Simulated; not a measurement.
CH8NOSi···H

Input

```
crystal:
  periodic: [false, false, false]
  atoms:
    - {symbol: Si, position_ang: [-1.270799, 0.687248, 0.278432]}
    - {symbol: N, position_ang: [-0.010619, -0.658597, 0.050765]}
    - {symbol: C, position_ang: [0.766165, -0.632773, -1.194418]}
    - {symbol: H, position_ang: [-2.421357, -0.031957, 0.893501]}
    - {symbol: H, position_ang: [-1.638398, 1.111227, -1.100841]}
    - {symbol: O, position_ang: [-0.464782, 1.715219, 1.168859]}
    - {symbol: H, position_ang: [0.691007, -0.299818, 0.902746]}
    - {symbol: H, position_ang: [1.282312, 0.418744, 1.716188]}
    - {symbol: H, position_ang: [-0.352022, -1.591454, 0.254144]}
    - {symbol: H, position_ang: [1.555800, -1.384819, -1.167920]}
    - {symbol: H, position_ang: [0.126054, -0.805050, -2.060714]}
    - {symbol: H, position_ang: [1.228894, 0.349887, -1.290735]}
    - {symbol: H, position_ang: [0.507645, 1.122044, 1.549993]}
basis:
  gaussian: {orbitals: def2-TZVPP}
hamiltonian: {xc: pbe0, dispersion: d4}
output: {orbitals: {seedname: orbitals}}
```

Run with:

```sh
dft run in.yaml --threads 4 --pin off --events-out ev --progress --plain --max-ram 9574MiB
```

A transition-state structure; geometry: PBE0-D4/def2-TZVP.

Method: RKS PBE0-D4/def2-TZVPP.

Question: What can the converged electron density and electron localisation function tell about the bonding?

Answer: C–N (1.47 Å): ρ at the midpoint is about 1.9 e/Å³; the ELF peaks at about 0.90 between the atoms, as expected for localised, covalent bonding.
Si–N (1.86 Å): the density is about 0.89 e/Å³ at the midpoint; the ELF peaks at about 0.95 between the atoms; a polar covalent bond.
C–H (1.09 Å): ρ at the midpoint is about 2.1 e/Å³; the ELF climbs to about 1 towards the hydrogen, as it does in any bond to H; an ordinary covalent bond to hydrogen.

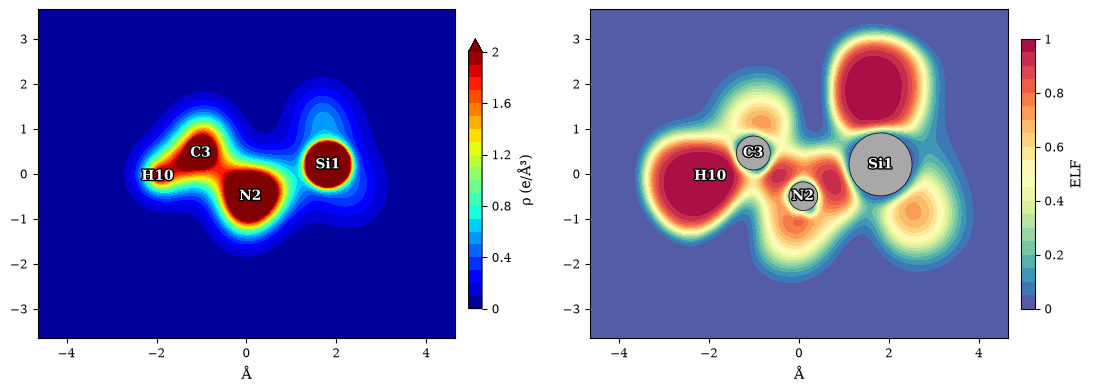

Computed electron density and electron localisation function on the plane of atoms Si1, N2 and C3, in this order. Grey discs cover the atomic cores in the ELF map. 

The PBE0-D4/def2-TZVPP run behind this (13 atoms in its input) took 2.8 s of wall time on 4 threads of Arm Neoverse V1. The host was shared with other jobs. The program was a development build.
